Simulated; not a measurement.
**Zr3TiO8: the cell at several levels of theory**

Cell and atoms of Zr3TiO8 built on the tetragonal host prototype are relaxed in turn with PBE, r2SCAN and PBEsol. This is a trial cell built on a prototype, not taken from a measured structure, and it needn't be the compound's ground state.

Program: an electronic-structure code. PAW datasets, plane waves, zero pressure. Computed, not measured; no magnetism was allowed, and the structure may never have been made.

**1. The system as given**

This is the cell as the run starts from it, not yet at rest; its lengths are not the crystal's.

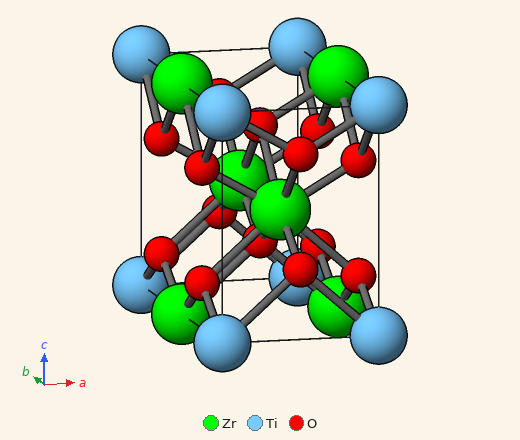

View slightly off an axis; zirconium green, titanium blue, oxygen red.

The structure in full:

```cif
data_structure
_symmetry_space_group_name_H-M 'Pmm2'
_symmetry_Int_Tables_number 25
_cell_length_a 3.5216
_cell_length_b 7.0433
_cell_length_c 5.1190
_cell_angle_alpha 90.000
_cell_angle_beta 90.000
_cell_angle_gamma 90.000
_cell_volume 126.97
loop_
_atom_site_label
_atom_site_type_symbol
_atom_site_symmetry_multiplicity
_atom_site_Wyckoff_symbol
_atom_site_fract_x
_atom_site_fract_y
_atom_site_fract_z
_atom_site_occupancy
Zr1 Zr 2 h 0.50000 0.25000 0.50000 1
Ti1 Ti 1 a 0.00000 0.00000 0.00000 1
O1 O 1 c 0.50000 0.00000 0.30279 1
O2 O 2 g 0.00000 0.25000 0.19721 1
O3 O 2 g 0.00000 0.25000 0.69721 1
O4 O 1 c 0.50000 0.00000 0.80279 1
Zr2 Zr 1 b 0.00000 0.50000 0.00000 1
O5 O 1 d 0.50000 0.50000 0.30279 1
O6 O 1 d 0.50000 0.50000 0.80279 1
```

**2. PBE: cell and atoms**

The input, input.yaml:

```yaml
crystal:
  lattice:
    - [3.5216305, 0.0, 0.0]
    - [0.0, 7.04326099, 0.0]
    - [0.0, 0.0, 5.11896717]
  atoms:
    - { symbol: Zr, position: [0.5, 0.25, 0.5] }
    - { symbol: Ti, position: [0.0, 0.0, 0.0] }
    - { symbol: O, position: [0.5, 0.0, 0.30279212] }
    - { symbol: O, position: [0.0, 0.25, 0.19720788] }
    - { symbol: O, position: [0.0, 0.25, 0.69720788] }
    - { symbol: O, position: [0.5, 0.0, 0.80279212] }
    - { symbol: Zr, position: [0.5, 0.75, 0.5] }
    - { symbol: Zr, position: [0.0, 0.5, 0.0] }
    - { symbol: O, position: [0.5, 0.5, 0.30279212] }
    - { symbol: O, position: [0.0, 0.75, 0.19720788] }
    - { symbol: O, position: [0.0, 0.75, 0.69720788] }
    - { symbol: O, position: [0.5, 0.5, 0.80279212] }
kpoints:
  mp_grid: { grid: [6, 4, 4] }
hamiltonian:
  xc: pbe
scf:
  occupations: { method: fermi_dirac, width: 0.02 }
relax:
  f_tol: 0.005
  cell: {}
```

What it wrote:

```text
Engine: dft, x86_64-unknown-linux-gnu
Pseudopotentials: kind: paw
Pseudopotential: Zr, paw, valence charge 12, recommended cutoff 420 eV (normal), Zr.paw
Pseudopotential: Ti, paw, valence charge 12, recommended cutoff 420 eV (normal), Ti.paw
Pseudopotential: O, paw, valence charge 6, recommended cutoff 420 eV (normal), O.paw
Functional definition: PBE
  parameter kappa = 0.804
  parameter beta = 0.06672455060314922
  exchange = pbe_x(kappa = kappa, mu = beta*pi^2/3)
  correlation = pbe_c(beta = beta)
Crystal: 12 atoms, lattice volume = 126.970 Å³
Basis set: ecut = 420 eV, 2501 PW (Γ), exchange–correlation on 48×96×72 points (8 copies of the dense FFT grid, shifted against one another)
Bands: 60, of which v1, the nominal top of the filled ones, is band 48 counted from 1 (47 counted from 0)
Symmetry: 4 space group operations
Space group: Pmm2 (ITA 25), of the structure as read, at distance tolerance 5.0e-5 Å
k-points: 36 of 96 (time reversal used)
Non-local potential: Zr, projectors of the file, l = 0: 3, l = 1: 2, l = 2: 2, l = 3: 2
Non-local potential: Ti, projectors of the file, l = 0: 3, l = 1: 2, l = 2: 3, l = 3: 1
Non-local potential: O, projectors of the file, l = 0: 2, l = 1: 2, l = 2: 1
PAW form: soft (Blöchl's): semilocal exchange-correlation on the pseudo side does not see the compensation charge
PAW one-centre angular grid: Zr, 590 points (default); XC on 64 Gauss nodes
PAW one-centre angular grid: Ti, 590 points (default); XC on 64 Gauss nodes
PAW one-centre angular grid: O, 110 points (default); XC on 64 Gauss nodes
Initial density: superposition of atomic densities (neutral atoms: chi_scale 0, normalization atom), corrected by the library's trained network
Initial wavefunctions: pseudopotential atomic-orbital guess
Functional: x = pbe(κ = 0.804, μ = 0.2195149727645171), c = pbe(β = 0.06672455060314922)
SCF iter   1: F=—  HF=-19609.189850 eV  |F-HF|=—  |Δ(HF+E_count)|=         —  Δρ=4.36e-3  dr2=1.66e-2  ethr=1.77e-3  ⟨swp⟩=5.6  Hψ=8177  notcnv=0  defer=36
preconditioner: auto → Resta (q_TF=auto, 2.604 Å⁻¹)  ε∞=5.0  [insulator: Δε(μ)=2.360 eV  Ē_g=14.899 eV  σ=0.020 eV  W_gap=1.00  n_scr=38 (ndim 8)  ℏωp=29.8 eV  f_vac=0.016  D(μ)=0.00/eV (n_scr^D=0)  ε∞_Penn≈5.0]
SCF iter   2: F=—  HF=-19609.189521 eV  |F-HF|=—  |Δ(HF+E_count)|=   3.29e-4  Δρ=2.84e-3  dr2=6.98e-3  ethr=1.73e-5  ⟨swp⟩=2.0  Hψ=4340  notcnv=0  defer=248
SCF iter   3: F=—  HF=-19609.189400 eV  |F-HF|=—  |Δ(HF+E_count)|=   1.21e-4  Δρ=1.45e-3  dr2=1.45e-3  ethr=7.27e-6  ⟨swp⟩=2.0  Hψ=2900  notcnv=0  defer=248
SCF iter   4: F=—  HF=-19609.189846 eV  |F-HF|=—  |Δ(HF+E_count)|=   4.46e-4  Δρ=5.82e-4  dr2=3.13e-4  ethr=1.51e-6  ⟨swp⟩=2.4  Hψ=2886  notcnv=0  defer=248
SCF iter   5: F=—  HF=-19609.189548 eV  |F-HF|=—  |Δ(HF+E_count)|=   2.98e-4  Δρ=1.40e-4  dr2=3.25e-5  ethr=3.26e-7  ⟨swp⟩=2.0  Hψ=2773  notcnv=0  defer=248
SCF iter   6: F=—  HF=-19609.189449 eV  |F-HF|=—  |Δ(HF+E_count)|=   9.94e-5  Δρ=5.24e-5  dr2=4.42e-6  ethr=3.38e-8  ⟨swp⟩=2.0  Hψ=3436  notcnv=0  defer=248
SCF iter   7: F=—  HF=-19609.189449 eV  |F-HF|=—  |Δ(HF+E_count)|=   5.36e-7  Δρ=2.16e-5  dr2=6.48e-7  ethr=4.60e-9  ⟨swp⟩=2.0  Hψ=2914  notcnv=0  defer=248
SCF iter   8: F=—  HF=-19609.189450 eV  |F-HF|=—  |Δ(HF+E_count)|=   3.37e-7  Δρ=1.17e-5  dr2=1.68e-7  ethr=6.75e-10  ⟨swp⟩=2.0  Hψ=2917  notcnv=0  defer=248
SCF iter   9: F=-19609.189450 eV  HF=-19609.189450 eV  |F-HF|=3.40e-9  |Δ(HF+E_count)|=   1.42e-8  Δρ=4.60e-6  dr2=2.25e-8  ethr=1.04e-10  ⟨swp⟩=4.0  Hψ=6660  notcnv=0
SCF 1 converged in 9 iterations: F = -19609.189450 eV  dr2 = 2.25e-8
relax step   1: F+E_penalty+E_count = -19609.18944961 eV  Δ(F+E_penalty+E_count) = +0.000e0 eV  max|allowed force component| = 1.778e0 eV/Å  Δτ_max = 0.0000 Å  P = +11.530 GPa  Ω = 126.970 Å³  (9 SCF iters, dr2 threshold 1.00e-7 eV, accepted)
[... from here on, the SCF cycles and remarks between the steps are left out ...]
relax step   2: F+E_penalty+E_count = -19609.61439355 eV  Δ(F+E_penalty+E_count) = -4.249e-1 eV  max|allowed force component| = 8.784e-1 eV/Å  Δτ_max = 0.1223 Å  P = -2.284 GPa  Ω = 133.724 Å³  energy of the carried Pulay correction = -3.316e-2 eV  (9 SCF iters, dr2 threshold 1.20e-6 eV, accepted)
relax step   3: F+E_penalty+E_count = -19609.67443759 eV  Δ(F+E_penalty+E_count) = -6.004e-2 eV  max|allowed force component| = 5.649e-1 eV/Å  Δτ_max = 0.0454 Å  P = -0.977 GPa  Ω = 133.357 Å³  energy of the carried Pulay correction = -3.140e-2 eV  (6 SCF iters, dr2 threshold 1.20e-6 eV, accepted)
relax step   4: F+E_penalty+E_count = -19609.72882187 eV  Δ(F+E_penalty+E_count) = -5.438e-2 eV  max|allowed force component| = 2.462e-1 eV/Å  Δτ_max = 0.0786 Å  P = +0.879 GPa  Ω = 133.196 Å³  energy of the carried Pulay correction = -3.063e-2 eV  (7 SCF iters, dr2 threshold 1.20e-6 eV, accepted)
relax step   5: F+E_penalty+E_count = -19609.74162233 eV  Δ(F+E_penalty+E_count) = -1.280e-2 eV  max|allowed force component| = 1.068e-1 eV/Å  Δτ_max = 0.0421 Å  P = +0.280 GPa  Ω = 134.348 Å³  energy of the carried Pulay correction = -3.614e-2 eV  (7 SCF iters, dr2 threshold 1.20e-6 eV, accepted)
relax step   6: F+E_penalty+E_count = -19609.73259848 eV  Δ(F+E_penalty+E_count) = +9.024e-3 eV  max|allowed force component| = 4.073e-1 eV/Å  Δτ_max = 0.0416 Å  P = -0.362 GPa  Ω = 134.851 Å³  energy of the carried Pulay correction = -3.852e-2 eV  (8 SCF iters, dr2 threshold 7.13e-7 eV, rejected (line search))
relax step   7: F+E_penalty+E_count = -19609.74441836 eV  Δ(F+E_penalty+E_count) = -2.796e-3 eV  max|allowed force component| = 5.353e-2 eV/Å  Δτ_max = 0.0208 Å  P = +0.134 GPa  Ω = 134.560 Å³  energy of the carried Pulay correction = -3.714e-2 eV  (12 SCF iters, accepted)
relax step   8: F+E_penalty+E_count = -19609.74455511 eV  Δ(F+E_penalty+E_count) = -1.367e-4 eV  max|allowed force component| = 8.815e-3 eV/Å  Δτ_max = 0.0201 Å  P = +0.010 GPa  Ω = 134.794 Å³  energy of the carried Pulay correction = -3.825e-2 eV  (7 SCF iters, dr2 threshold 2.14e-7 eV, accepted)
relax step   9: F+E_penalty+E_count = -19609.74452778 eV  Δ(F+E_penalty+E_count) = +2.734e-5 eV  max|allowed force component| = 2.240e-3 eV/Å  Δτ_max = 0.0014 Å  P = +0.002 GPa  Ω = 134.803 Å³  energy of the carried Pulay correction = -3.830e-2 eV  (6 SCF iters, dr2 threshold 4.86e-9 eV, accepted)
relax step  10: F+E_penalty+E_count = -19609.80042032 eV  Δ(F+E_penalty+E_count) = -5.589e-2 eV  max|allowed force component| = 3.794e-3 eV/Å  Δτ_max = 0.0000 Å  P = +0.656 GPa  Ω = 134.803 Å³  stress off target by 8.93e-1 GPa  SCF on the basis re-selected at this cell (its energy is not comparable with the rows above)  (9 SCF iters)
relax step  11: F+E_penalty+E_count = -19609.79865273 eV  Δ(F+E_penalty+E_count) = +1.768e-3 eV  max|allowed force component| = 3.341e-2 eV/Å  Δτ_max = 0.0094 Å  P = -0.103 GPa  Ω = 135.533 Å³  energy of the carried Pulay correction = -3.460e-3 eV  (6 SCF iters, dr2 threshold 1.20e-6 eV, accepted)
relax step  12: F+E_penalty+E_count = -19609.79861059 eV  Δ(F+E_penalty+E_count) = +4.214e-5 eV  max|allowed force component| = 2.547e-2 eV/Å  Δτ_max = 0.0040 Å  P = -0.079 GPa  Ω = 135.541 Å³  energy of the carried Pulay correction = -3.496e-3 eV  (6 SCF iters, dr2 threshold 8.49e-8 eV, rejected (line search))
relax step  13: F+E_penalty+E_count = -19609.79881121 eV  Δ(F+E_penalty+E_count) = -1.585e-4 eV  max|allowed force component| = 1.397e-2 eV/Å  Δτ_max = 0.0020 Å  P = -0.013 GPa  Ω = 135.522 Å³  energy of the carried Pulay correction = -3.407e-3 eV  (9 SCF iters, accepted)
relax step  14: F+E_penalty+E_count = -19609.79888134 eV  Δ(F+E_penalty+E_count) = -7.013e-5 eV  max|allowed force component| = 8.209e-3 eV/Å  Δτ_max = 0.0008 Å  P = +0.007 GPa  Ω = 135.512 Å³  energy of the carried Pulay correction = -3.359e-3 eV  (6 SCF iters, dr2 threshold 1.22e-8 eV, accepted)
relax step  15: F+E_penalty+E_count = -19609.79885279 eV  Δ(F+E_penalty+E_count) = +2.855e-5 eV  max|allowed force component| = 2.877e-3 eV/Å  Δτ_max = 0.0011 Å  P = +0.000 GPa  Ω = 135.520 Å³  energy of the carried Pulay correction = -3.400e-3 eV  (7 SCF iters, dr2 threshold 4.21e-9 eV, accepted)
relax step  16: F+E_penalty+E_count = -19609.80212332 eV  Δ(F+E_penalty+E_count) = -3.271e-3 eV  max|allowed force component| = 2.869e-3 eV/Å  Δτ_max = 0.0000 Å  P = +0.018 GPa  Ω = 135.520 Å³  stress off target by 3.42e-2 GPa  SCF on the basis re-selected at this cell (its energy is not comparable with the rows above)  (6 SCF iters)
basis re-selected at this cell: Δ(F+E_penalty+E_count) = -3.271e-3 eV, ΔP = +0.017 GPa vs the last step (what re-selecting the basis moved, of the pressure what is left beyond the Pulay correction that the steps carried, after the strain that the cell walked since its last selection, with what the two solves' SCF thresholds leave and, on support functions, any second-order correction that the steps lacked; it is no measure of the basis error at this ecutwfc). This SCF's stress stands 3.42e-2 GPa from its target on what of the cell is left free (relax.cell.stress_tol is 5.00e-2 GPa) and its largest allowed force component is 2.87e-3 eV/Å (relax.f_tol is 5.00e-3 eV/Å): within both
SCF converged after 6 iterations
Free energy (F): -19609.802123 eV
Harris-Foulkes:  -19609.802123 eV  (|F-HF|=1.09e-10)
Internal energy: -19609.802123 eV  (E = F + TS)
E sigma→0 (E₀):  -19609.802123 eV
Fermi energy:    11.806823 eV
--- Per-component energies (eV) ---
  E_band       = -434.587540
  E_kinetic    = 2681.080936
  E_local      = -5087.147738  (includes V_loc(G=0)·N_el)
  E_nonlocal   = 613.806715
  E_hartree    = 1751.640134
  E_xc         = -1180.412322
  E_vxc        = -1457.938906  (∫ρ·V_xc dr)
  E_paw        = -11167.420006  (= ΣΔE_a)
  E_vpaw       = -687.689293  (= ΣTr[D̂ρ^β])
  E_aug_tail   = 0.020148  (compensation charges beyond the density's cutoff)
  E_ewald      = -7221.369990
  E_smearing   = -0.000000  (= −TS)
  E_closure    = -0.000000  (closes the sum)
  Σ components = -19609.802123   (vs F -19609.802123, Δ=0.00e0)
--- Forces (eV/Å), atoms counted from 1 ---
  atom   1  Zr     0.00000000    -0.00045560    -0.00126094
  atom   2  Ti    -0.00000000     0.00000000    -0.00286857
  atom   3  O      0.00000000    -0.00000000     0.00076860
  atom   4  O      0.00000000     0.00172686    -0.00000095
  atom   5  O     -0.00000000     0.00070199     0.00010100
  atom   6  O      0.00000000    -0.00000000     0.00018067
  atom   7  Zr     0.00000000     0.00045560    -0.00126094
  atom   8  Zr    -0.00000000     0.00000000     0.00262091
  atom   9  O     -0.00000000    -0.00000000     0.00005339
  atom  10  O      0.00000000    -0.00172686    -0.00000095
  atom  11  O     -0.00000000    -0.00070199     0.00010100
  atom  12  O      0.00000000    -0.00000000     0.00157116
  max |Σ_I F_I| component: 4.37e-6 eV/Å
--- Stress (GPa, compression-positive) ---
        0.006675       0.000000       0.000000
        0.000000       0.012114       0.000000
        0.000000       0.000000       0.034219
  P = ⅓ Tr σ = 0.0177 GPa (0.177 kbar)
--- Band table (eV; the first three rows and the last of 36) ---
  k-point 0: bands = ["-46.2470", "-37.3516", "-37.0336", "-37.0156", "-22.5254", "-22.4740", "-22.3686", "-15.6964", "-15.5608", "-15.4886", "-15.3258", "-15.2193", "-15.1798", "-15.0349", "-15.0216", "-15.0095", "-7.2502", "-6.2016", "-6.1417", "-5.8498", "-5.6697", "-5.5510", "-5.5192", "-5.1422", "5.6205", "5.7777", "5.8507", "6.0095", "6.1911", "6.3408", "7.2948", "7.3757", "7.3873", "7.4329", "7.8984", "8.0048", "8.1319", "8.2896", "8.6941", "8.7550", "8.8175", "9.0219", "9.0486", "9.8322", "10.0517", "10.1853", "10.2405", "10.3084", "13.2614", "13.4764", "14.3947", "14.5761", "14.7928", "15.2835", "15.2906", "15.5044", "15.5476", "15.7846", "15.9308", "16.7523"]
[... 3 lines left out ...]
--- Relaxed structure (14 steps of the walk, 12 accepted, 2 SCFs on fresh bases) ---
  F+E_penalty+E_count = -19609.80212332 eV   max|allowed force component| = 2.869e-3 eV/Å   (the final SCF, on the basis selected at the relaxed cell)
  cell:  # Å, volume = 135.5201 Å³
    - [3.567019964657042, 0.0, 0.0]
    - [0.0, 7.150899741314481, 0.0]
    - [0.0, 0.0, 5.312970557725325]
  atoms:
    - { symbol: Zr, position: [0.5, 0.2513334637238313, 0.4989125359349115] }
    - { symbol: Ti, position: [3.98770943681445e-36, -7.696734325370388e-20, 0.009695092263798758] }
    - { symbol: O, position: [0.5, -7.696734325370388e-20, 0.3347776962505959] }
    - { symbol: O, position: [-9.684437203692239e-36, 0.23779128707468508, 0.17561779982354894] }
    - { symbol: O, position: [3.98770943681445e-36, 0.2518256803239791, 0.6865743864880661] }
    - { symbol: O, position: [0.5, -7.696734325370388e-20, 0.851490879733019] }
    - { symbol: Zr, position: [0.5, 0.7486665362761689, 0.4989125359349115] }
    - { symbol: Zr, position: [3.98770943681445e-36, 0.5000000000000001, -0.00952110983284155] }
    - { symbol: O, position: [0.5, 0.5000000000000001, 0.2934950521033421] }
    - { symbol: O, position: [-2.335658384419893e-35, 0.762208712925315, 0.17561779982354894] }
    - { symbol: O, position: [3.98770943681445e-36, 0.748174319676021, 0.6865743864880661] }
    - { symbol: O, position: [0.5, 0.5000000000000001, 0.797852944989033] }
```

Wall time 28 s (1 × NVIDIA H100 80GB HBM3 with 2 threads of AMD EPYC 7R13 (Zen 3), shared host); peak host memory 1.2 GiB.

The steps:

```
step  energy change (meV/atom)  largest force (eV/Å)  pressure (GPa)  volume (Å³/atom)
   1                       0.0                1.7782           11.53            10.581
   2                     -35.4                0.8784           -2.28            11.144
   3                     -40.4                0.5649           -0.98            11.113
   4                     -44.9                0.2462            0.88            11.100
   5                     -46.0                0.1068            0.28            11.196
  6*                     -45.3                0.4073           -0.36            11.238
   7                     -46.2                0.0535            0.13            11.213
   8                     -46.3                0.0088            0.01            11.233
   9                     -46.3                0.0022            0.00            11.234
  10                     -50.9                0.0038            0.66            11.234
  11                     -50.8                0.0334           -0.10            11.294
 12*                     -50.8                0.0255           -0.08            11.295
  13                     -50.8                0.0140           -0.01            11.294
  14                     -50.8                0.0082            0.01            11.293
  15                     -50.8                0.0029            0.00            11.293
  16                     -51.1                0.0029            0.02            11.293
```

A star marks a trial step that the optimiser took back.

Steps 10, 16 solve the same cell on a plane-wave basis chosen anew, so the energy can jump there without a move.

The table lists every geometry solved, with passes on a fresh basis, whose energies don't compare exactly with the rows above.

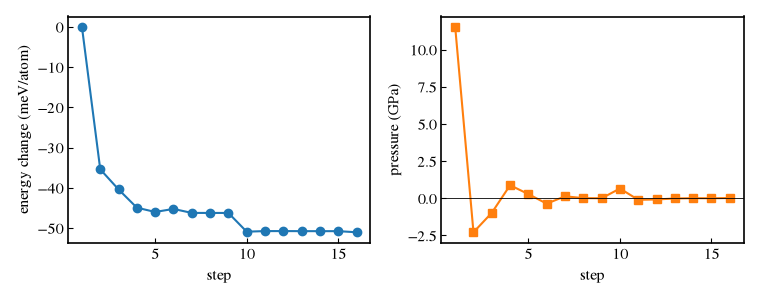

Energy and pressure along the relaxation.

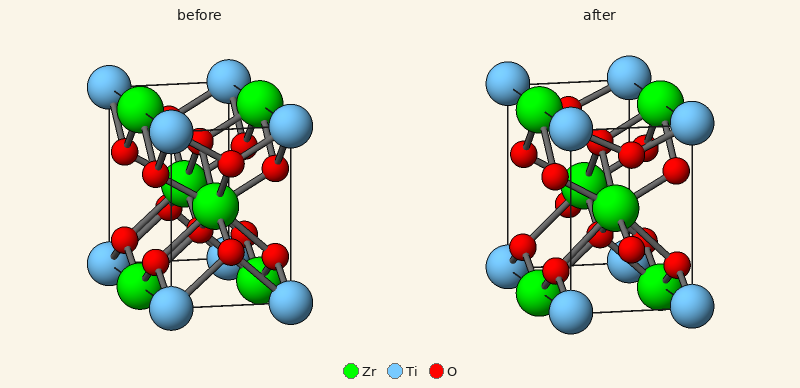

Start and end of the relaxation side by side.

```
                       before   after   change
                a (Å)   3.522   3.567  +1.29 %
                b (Å)   7.043   7.151  +1.53 %
                c (Å)   5.119   5.313  +3.79 %
     volume (Å³/atom)  10.581  11.293  +6.73 %
shortest distance (Å)   2.030   1.915  -5.63 %
          space group    Pmm2    Pmm2     same
```

(Part 1 of 3 ends here.)
